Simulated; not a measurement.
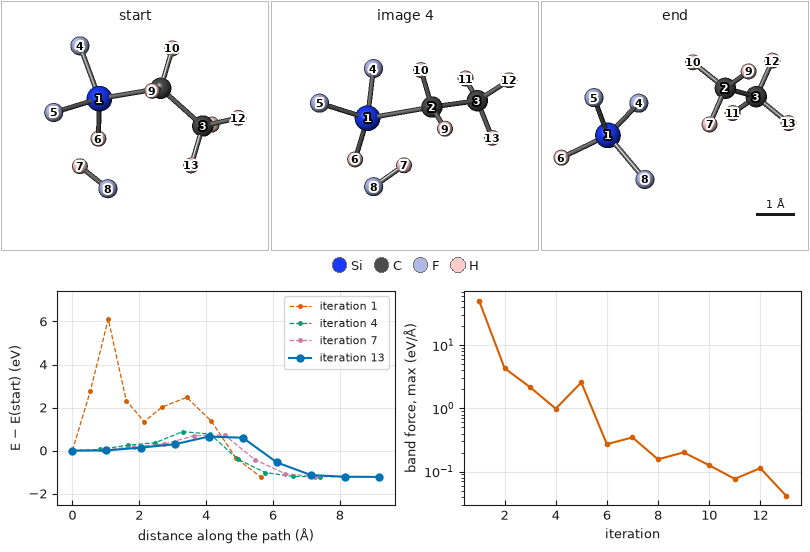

A nudged-elastic-band calculation for C₂H₇F₃Si. Images are numbered from 0 (start) to 9 (end). The plot follows the band through its iterations. The picture is a ball-and-stick view, seen at a tilt.

Method: RKS PBE-D4/def2-SVP. Set-up: 8 movable images; no climbing image; force threshold 0.05 eV/Å; iteration limit 60; starting path through a guess of the saddle point.

Judge this run.

The run is converged, with reservations. The band converged in 13 iterations. The largest component of the band force went from 51 to 0.042 eV/Å. No image climbed, so unless symmetry puts the highest image on the saddle point, the true maximum along this path can be higher. The first iteration put the highest image at 6.11 eV. The highest point, image 4, lies 0.65 eV above the start and 1.88 eV above the end; the end is at −1.22 eV relative to the start.

The PBE-D4/def2-SVP path search behind this (13 atoms in its input) needed 4 min on 4 threads of Arm Neoverse N1, with a peak memory of 0.17 GiB. The host was shared, so the time is rough. The program was a development build.
